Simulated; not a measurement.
**Phonons of Pt-Rh stack of (111) layers**

The plan: relax Pt-Rh stack of (111) layers, check its phonons, and, if the lattice is stable, compute its Eliashberg function and ρ(T).

Main program and level: unnamed code; DFT PBEsol, scalar-relativistic, plane waves, PAW; PAW set soft_1.

## 1. Starting point

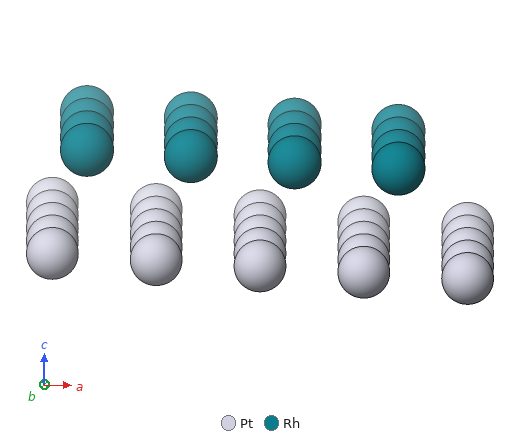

The starting structure, seen nearly edge on (platinum light grey, rhodium blue). 4×4×1 cells are drawn. Some periodic images of atoms are drawn too.

The cell holds 2 atoms: 1 Pt and 1 Rh. Cell: a = 2.687 Å, b = 2.687 Å, c = 13.194 Å, α = 90.0°, β = 90.0°, γ = 120.0°. Vacuum lies along c.

## 2. Quick single point

One cheap point first: pressure, gap and cost.

Input file input.yaml:

```yaml
crystal:
  lattice:
    - [2.68701, 0.0, 0.0]
    - [-1.3435, 2.32702, 0.0]
    - [0.0, 0.0, 13.19393]
  atoms:
    - { symbol: Pt, position: [0.0, 0.0, 0.41685833] }
    - { symbol: Rh, position: [0.33333333, 0.66666667, 0.58314167] }
  periodic: [true, true, false]
kpoints:
  mp_grid: { grid: [9, 9, 1] }
hamiltonian:
  xc: pbesol
  pseudopotentials: { kind: paw, paw: { folder: soft_1 }, xc_functional: pbe }
scf:
  occupations: { method: gaussian, width: 0.1 }
output:
  forces: true
  stress: true
  eigenvalues: true
```

On the command line:

```bash
dft run input.yaml --threads 4 --pin off --max-ram 12288MiB --backend cpu --events-out ev --progress --plain --runs-dir out
```

Numbers of over 12 decimals in the logs are rounded to 6 here.

What it wrote:

```text
[the first part of the log is left out]
E sigma→0 (E₀):  -18722.545799 eV
Entropy (-TS):   -0.016898 eV (-8.449 meV/atom)
Fermi energy:    -5.487434 eV
--- Per-component energies (eV) ---
  E_band       = -1197.559737
  E_kinetic    = 1131.185209
  E_local      = -104003.513372  (includes V_loc(G=0)·N_el)
  E_nonlocal   = 509.210885
  E_hartree    = 51148.070307
  E_xc         = -429.050707
  E_vxc        = -520.064083  (∫ρ·V_xc dr)
  E_paw        = -12886.641225  (= ΣΔE_a)
  E_vpaw       = -610.530006  (= ΣTr[D̂ρ^β])
  E_aug_tail   = 0.001187  (compensation charges beyond the density's cutoff)
  E_ewald      = 45807.637135
  E_core_change = 0.563232  (= ΣΔE_core)
  E_smearing   = -0.016898  (= −TS)
  E_closure    = 0.000000  (closes the sum)
  Σ components = -18722.554248   (vs F -18722.554248, Δ=0.00e0)
--- Forces (eV/Å), atoms counted from 1 ---
  atom   1  Pt     0.00000000     0.00000000    -0.26148179
  atom   2  Rh     0.00000000    -0.00000000     0.26155500
  max |Σ_I F_I| component: 7.32e-5 eV/Å
--- 2D stress c σ (N/m, compression-positive) ---
       -6.340386       0.000000       0.000000
        0.000000      -6.340386       0.000000
        0.000000       0.000000       0.000000
  P = ½ c Tr σ = -6.3404 N/m
--- Band table (eV; the first three rows and the last of 12) ---
  k-point 0: bands = ["-104.1258", "-83.8233", "-58.0708", "-58.0708", "-58.0399", "-51.5883", "-51.4913", "-51.4913", "-14.1309", "-11.5924", "-9.1456", "-9.1456", "-8.8984", "-8.0574", "-8.0574", "-6.8349", "-6.4933", "-6.4933", "-5.3082", "-5.3082", "-4.6004", "-0.2792"]
  k-point 1: bands = ["-104.1218", "-83.8143", "-58.1315", "-58.0855", "-58.0319", "-51.5795", "-51.5589", "-51.5075", "-13.6431", "-11.2275", "-9.4374", "-8.8124", "-8.7830", "-8.4151", "-7.8015", "-7.4341", "-6.5891", "-6.3869", "-5.7441", "-5.3009", "-3.1718", "0.0572"]
  k-point 2: bands = ["-104.1114", "-83.7917", "-58.2833", "-58.1226", "-58.0116", "-51.7283", "-51.5568", "-51.5482", "-12.5198", "-10.6613", "-9.7760", "-9.2134", "-8.5679", "-7.8526", "-7.7501", "-7.3745", "-6.9238", "-6.4203", "-5.3180", "-4.8294", "-1.3163", "1.0395"]
  k-point 11: bands = ["-104.0864", "-83.7368", "-58.4286", "-58.4266", "-57.9627", "-51.8885", "-51.8881", "-51.5025", "-10.4972", "-10.2030", "-9.7304", "-9.1543", "-9.0176", "-7.9178", "-7.9112", "-6.5779", "-5.8702", "-5.5950", "0.3196", "2.0666", "2.0871", "3.2304"]
```

It took 2.9 s on 4 threads of Arm Neoverse V1, shared host; peak memory 0.42 GiB.

Numbers from this step:

* metallic on mesh: yes
* gap on the k-mesh: 0 eV

## 3. Relaxing cell and atoms

Lattice constant and positions set the bands and the force constants, so the cell is relaxed first.

input.yaml: that of step 2 with these lines changed.

```diff
@@ -10,3 +10,3 @@
 kpoints:
-  mp_grid: { grid: [9, 9, 1] }
+  mp_grid: { grid: [12, 12, 1] }
 hamiltonian:
@@ -20 +20,6 @@
   eigenvalues: true
+relax:
+  adjacent_minimum: "off"
+  f_tol: 0.005
+  max_steps: 80
+  cell: { stress_2d_tol: 0.02 }
```

What it wrote:

```text
Warning: crystal.periodic: the lattice vector that does not repeat stood 0.000° off the slab's normal, 13.194 Å along it as the deck builds it. The run solves the slab on a vector along the normal, 28.188 Å long, with every atom where it was (on the deck's vector they left 11.00 Å outside them, and the widest stretch free of ions among them is 2.19 Å). A fractional position that the run reports is one of the run's ce [...]
crystal.periodic: the lattice vector that does not repeat stood 0.000° off the slab's normal, 13.194 Å along it as the deck builds it. The run solves the slab on a vector along the normal, 28.188 Å long, with every atom where it was (on the deck's vector they left 11.00 Å outside them, and the widest stretch free of ions among them is 2.19 Å). A fractional position that the run reports is one of the run's cell, which [...]
[...]
Crystal: 2 atoms, lattice volume = 176.251 Å³
Basis set: ecut = 420 eV, 3497 PW (Γ), exchange–correlation on 36×36×384 points (8 copies of the dense FFT grid, shifted against one another)
Bands: 22, of which v1, the nominal top of the filled ones, is band 18 counted from 1 (17 counted from 0)
Symmetry: 6 space group operations
[...]
k-points: 19 of 144 (time reversal used)
[...]
SCF iter   1: F=—  HF=-18723.582761 eV  |F-HF|=—  |Δ(HF+E_count)|=         —  Δρ=4.40e-2  dr2=8.15e0  ethr=3.10e-3  ⟨swp⟩=13.3  Hψ=3482  notcnv=0
[...]
SCF iter  11: F=-18722.523977 eV  HF=-18722.523977 eV  |F-HF|=4.61e-8  |Δ(HF+E_count)|=   1.35e-7  Δρ=2.84e-6  dr2=1.56e-8  ethr=2.86e-10  ⟨swp⟩=15.8  Hψ=2873  notcnv=0
SCF 1 converged in 11 iterations: F = -18722.523977 eV  dr2 = 1.56e-8
[...]
relax step   1: F+E_penalty+E_count = -18722.52397707 eV  Δ(F+E_penalty+E_count) = +0.000e0 eV  max|allowed force component| = 2.766e-1 eV/Å  Δτ_max = 0.0000 Å  P = -6.035 N/m  Ω = 176.251 Å³  fix = [c, alpha, beta]  reactions: c -0.000 N/m  (11 SCF iters, dr2 threshold 1.00e-7 eV, accepted)
Crystal: 2 atoms, lattice volume = 165.910 Å³
Basis set: ecut = 420 eV, 3305 PW (Γ), exchange–correlation on 36×36×384 points (8 copies of the dense FFT grid, shifted against one another)
[...]
iter 1 solved again at ethr=9.50e-5 eV; its pass at ethr=3.10e-3 eV (dr2=3.33e-2 eV) is discarded
[...]
SCF iter   8: F=-18722.586430 eV  HF=-18722.586430 eV  |F-HF|=1.13e-7  |Δ(HF+E_count)|=   1.31e-6  Δρ=7.37e-6  dr2=1.44e-7  ethr=5.71e-10  ⟨swp⟩=12.6  Hψ=3468  notcnv=0
SCF 2 converged in 8 iterations: F = -18722.586430 eV  dr2 = 1.44e-7
relax step   2: F+E_penalty+E_count = -18722.58643047 eV  Δ(F+E_penalty+E_count) = -6.245e-2 eV  max|allowed force component| = 8.543e-2 eV/Å  Δτ_max = 0.0417 Å  P = +2.986 N/m  Ω = 165.910 Å³  energy of the carried Pulay correction = +9.382e-4 eV  fix = [c, alpha, beta]  reactions: c +0.000 N/m  (8 SCF iters, dr2 threshold 2.00e-7 eV, accepted)
Crystal: 2 atoms, lattice volume = 169.006 Å³
Basis set: ecut = 420 eV, 3389 PW (Γ), exchange–correlation on 36×36×384 points (8 copies of the dense FFT grid, shifted against one another)
[...]
SCF iter   7: F=-18722.592066 eV  HF=-18722.592066 eV  |F-HF|=1.30e-7  |Δ(HF+E_count)|=   1.57e-8  Δρ=3.97e-6  dr2=1.80e-8  ethr=5.71e-10  ⟨swp⟩=13.7  Hψ=2858  notcnv=0
SCF 3 converged in 7 iterations: F = -18722.592066 eV  dr2 = 1.80e-8
relax step   3: F+E_penalty+E_count = -18722.59206612 eV  Δ(F+E_penalty+E_count) = -5.636e-3 eV  max|allowed force component| = 1.431e-1 eV/Å  Δτ_max = 0.0068 Å  P = -1.042 N/m  Ω = 169.006 Å³  energy of the carried Pulay correction = +6.514e-4 eV  fix = [c, alpha, beta]  reactions: c -0.000 N/m  (7 SCF iters, dr2 threshold 2.00e-7 eV, accepted)
[...]
relax step   4: F+E_penalty+E_count = -18722.59400254 eV  Δ(F+E_penalty+E_count) = -1.936e-3 eV  max|allowed force component| = 9.631e-3 eV/Å  Δτ_max = 0.0086 Å  P = -0.057 N/m  Ω = 168.421 Å³  energy of the carried Pulay correction = +7.052e-4 eV  fix = [c, alpha, beta]  reactions: c -0.000 N/m  (7 SCF iters, dr2 threshold 2.00e-7 eV, accepted)
[...]
relax step   5: F+E_penalty+E_count = -18722.59402166 eV  Δ(F+E_penalty+E_count) = -1.912e-5 eV  max|allowed force component| = 4.214e-4 eV/Å  Δτ_max = 0.0008 Å  P = -0.004 N/m  Ω = 168.351 Å³  energy of the carried Pulay correction = +7.117e-4 eV  fix = [c, alpha, beta]  reactions: c -0.000 N/m  (6 SCF iters, dr2 threshold 5.80e-9 eV, accepted)
[...]
SCF iter   1: F=—  HF=-18722.593187 eV  |F-HF|=—  |Δ(HF+E_count)|=         —  Δρ=6.09e-5  dr2=1.15e-6  ethr=1.89e-6  ⟨swp⟩=5.3  Hψ=5279  notcnv=0
eigensolver tolerance schedule: the retry pair's looser diagonalisation over-reported the residual by 575.45 of it (diagonalisation noise at 0.54 of the residual, at the tolerance the schedule requests for it); recorded, not acted on — ethr = c·dr2/N_el stays at c = 1.0e-1
SCF iter   2: F=—  HF=-18722.593176 eV  |F-HF|=—  |Δ(HF+E_count)|=   1.07e-5  Δρ=2.37e-5  dr2=7.47e-7  ethr=3.28e-9  ⟨swp⟩=5.0  Hψ=1412  notcnv=0
[...]
SCF iter   9: F=-18722.593176 eV  HF=-18722.593176 eV  |F-HF|=7.28e-11  |Δ(HF+E_count)|=  8.73e-11  Δρ=1.40e-8  dr2=3.61e-13  ethr=1.00e-12  ⟨swp⟩=14.3  Hψ=3067  notcnv=0
SCF 6 converged in 9 iterations: F = -18722.593176 eV  dr2 = 3.61e-13
relax step   6: F+E_penalty+E_count = -18722.59317595 eV  Δ(F+E_penalty+E_count) = +8.457e-4 eV  max|allowed force component| = 6.746e-4 eV/Å  Δτ_max = 0.0000 Å  P = +0.012 N/m  Ω = 168.351 Å³  fix = [c, alpha, beta]  reactions: c +0.000 N/m  stress off target by 1.15e-2 N/m on what of the cell is left free  SCF on the basis re-selected at this cell (its energy is not comparable with the rows above)  (9 SCF iters)
basis re-selected at this cell: Δ(F+E_penalty+E_count) = +8.457e-4 eV, ΔP = +0.016 N/m vs the last step (what re-selecting the basis moved, of the pressure what is left beyond the Pulay correction that the steps carried, after the strain that the cell walked since its last selection, with what the two solves' SCF thresholds leave and, on support functions, any second-order correction that the steps lacked; it is no m [...]
SCF converged after 9 iterations
Free energy (F): -18722.593176 eV
[...]
Internal energy: -18722.571583 eV  (E = F + TS)
E sigma→0 (E₀):  -18722.582380 eV
Entropy (-TS):   -0.021593 eV (-10.796 meV/atom)
Fermi energy:    -5.389967 eV
[...]
--- Forces (eV/Å), atoms counted from 1 ---
  atom   1  Pt     0.00000000     0.00000000    -0.00067466
  atom   2  Rh    -0.00000000    -0.00000000     0.00067460
  max |Σ_I F_I| component: 6.21e-8 eV/Å
--- 2D stress c σ (N/m, compression-positive) ---
        0.011507       0.000000       0.000000
        0.000000       0.011507      -0.000000
        0.000000      -0.000000       0.000000
  P = ½ c Tr σ = 0.0115 N/m
--- Band table (eV; the first three rows and the last of 19) ---
  k-point 0: bands = [... 14 lower, -8.0198, -6.9236, -6.2600, -6.2600, -5.1800, -5.1800, -4.8005, -0.2778]
  k-point 1: bands = [... 14 lower, -7.8361, -7.3087, -6.3417, -6.2089, -5.7894, -5.1863, -3.6656, -0.0803]
  k-point 2: bands = [... 14 lower, -7.8288, -7.3630, -6.8514, -6.4839, -5.2726, -5.2192, -2.2679, 0.5007]
  k-point 18: bands = [... 14 lower, -7.9777, -6.8180, -5.8803, -5.5776, 0.8606, 2.6067, 2.6598, 3.6907]
--- Relaxed structure (5 steps of the walk, 5 accepted, 1 SCFs on fresh bases) ---
  F+E_penalty+E_count = -18722.59317595 eV   max|allowed force component| = 6.746e-4 eV/Å   (the final SCF, on the basis selected at the relaxed cell)
  cell:  # Å, volume = 168.3512 Å³
    - [2.626103, -2.8213158234145713e-6, 0]
    - [-1.313049, 2.274273, 0]
    - [0, 0, 28.187861]
  atoms:
    - { symbol: Pt, position: [3.237715180329988e-19, 3.6683661500117735e-17, 0.193675] }
    - { symbol: Rh, position: [0.333333, 0.666667, 0.274396] }
```

The job ended after 20 s (4 threads; peak memory 0.47 GiB).

Relaxation path:

| step | energy less that of the first step (eV) | largest force component (eV/Å) | volume (Å³) |
| --- | --- | --- | --- |
| 1 | 0.0000 | 0.2766 | 176.25 |
| 2 | -0.0625 | 0.0854 | 165.91 |
| 3 | -0.0681 | 0.1431 | 169.01 |
| 4 | -0.0700 | 0.0096 | 168.42 |
| 5 | -0.0700 | 0.0004 | 168.35 |
| 6* | -0.0692 | 0.0007 | 168.35 |

Relaxation steps marked * repeat the geometry before them on a plane-wave basis chosen anew for their cell, so energy and pressure can jump there.

The run keeps the 6 symmetry operations that it works with, so distortions that break them were not tested.

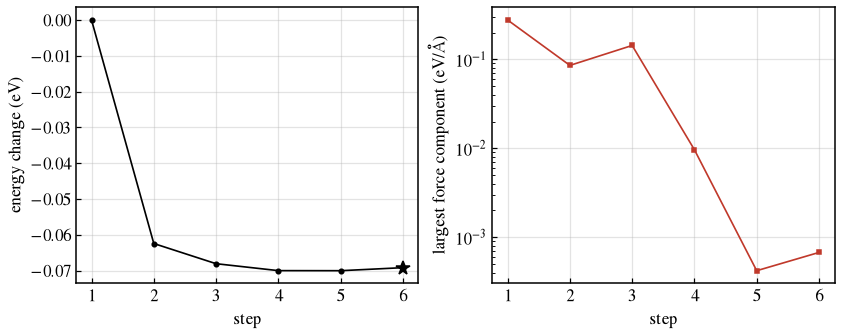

Energy and largest force along the relaxation. Stars mark steps on a basis chosen anew.

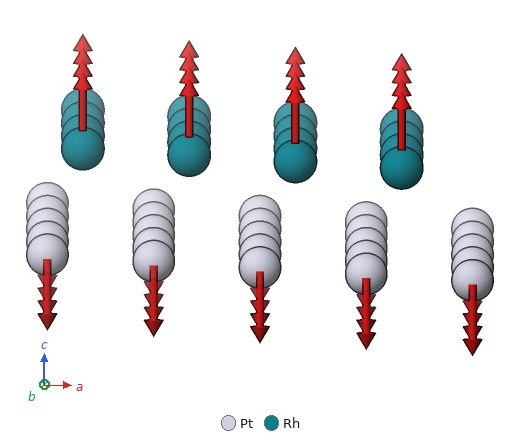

Displacements in the relaxation, exaggerated, measured against the changing cell; the longest in the cell stands for 0.04 Å. 4×4×1 cells are drawn. Some periodic images of atoms are drawn too.

| cell as run | before | after | change |
| --- | --- | --- | --- |
| a (Å) | 2.687 | 2.626 | -2.3 % |
| b (Å) | 2.687 | 2.626 | -2.3 % |

The atoms that moved most (Å, along periodic axes as changes of fractional coordinates times the final cell, across vacuum about the mean position):

| atom | dx | dy | dz | length |
| --- | --- | --- | --- | --- |
| Pt1 | 0.000 | 0.000 | -0.041 | 0.041 |
| Rh2 | 0.000 | 0.000 | 0.041 | 0.041 |

Final coordinates:

```xyz
2
Lattice="2.6261 0.0000 0.0000 -1.3130 2.2743 0.0000 0.0000 0.0000 28.1879" Properties=species:S:1:pos:R:3
Pt    0.0000    0.0000    5.4593
Rh    0.0000    1.5162    7.7346
```

The relaxation ends with a largest force component of 6.8e-4 eV/Å.

## 4. Relaxing tightly for phonons

Phonons are second derivatives about the minimum, so the remaining forces must be small: the thresholds are tightened.

input.yaml, the sections that differ from step 3:

```yaml
crystal:
  lattice:
    - [2.6261027297, -2.8213e-06, 0.0]
    - [-1.3130489215, 2.2742730875, 0.0]
    - [0.0, 0.0, 28.1878614963]
  atoms:
    - { symbol: Pt, position: [0.0, 0.0, 0.1936749329] }
    - { symbol: Rh, position: [0.3333333333, 0.6666666667, 0.2743964035] }
  periodic: [true, true, false]
scf:
  occupations: { method: methfessel_paxton, width: 0.2 }
relax:
  adjacent_minimum: "off"
  f_tol: 0.001
  max_steps: 60
  cell: { stress_2d_tol: 0.002 }
# kpoints, hamiltonian, output: as in step 3
```

What it wrote:

```text
[the first part of the log is left out]
  E_xc         = -429.987334
  E_vxc        = -521.310099  (∫ρ·V_xc dr)
  E_paw        = -12886.984085  (= ΣΔE_a)
  E_vpaw       = -611.129262  (= ΣTr[D̂ρ^β])
  E_aug_tail   = 0.001176  (compensation charges beyond the density's cutoff)
  E_ewald      = 47758.456077
  E_core_change = 0.563232  (= ΣΔE_core)
  E_smearing   = -0.005926  (= −TS)
  E_closure    = 0.000000  (closes the sum)
  Σ components = -18722.583393   (vs F -18722.583393, Δ=0.00e0)
--- Forces (eV/Å), atoms counted from 1 ---
[...]
-0.001235       0.000000       0.000000
        0.000000      -0.001235       0.000000
        0.000000       0.000000      -0.000000
  P = ½ c Tr σ = -0.0012 N/m
--- Band table (eV; the first three rows and the last of 19) ---
[...]
--- Relaxed structure (3 steps of the walk, 3 accepted, 1 SCFs on fresh bases) ---
[...]
cell:  # Å, volume = 168.3119 Å³
    - [2.625796, -2.8209891586843323e-6, 0]
    - [-1.312896, 2.274007, 0]
    - [0, 0, 28.1878614963]
  atoms:
    - { symbol: Pt, position: [0, -3.700896191478126e-17, 0.193668] }
    - { symbol: Rh, position: [0.333333, 0.666667, 0.274403] }
```

It took 14 s on 4 threads; peak memory 0.47 GiB; 50 s of CPU time.

Little changed from the start: no atom moved by 0.005 Å and no cell edge by 0.1 %.

(Continued in part 2 of 3.)

[Logs are printed without paths, hosts, clocks, repeated set-up lines and the standing remarks that a program may print on its own settings, such as how far it seeks lower states.]

[Hosts, paths, dates, database ids (printed as entryN), source tags and the programs' standing remarks are cut or masked in the printed files.]
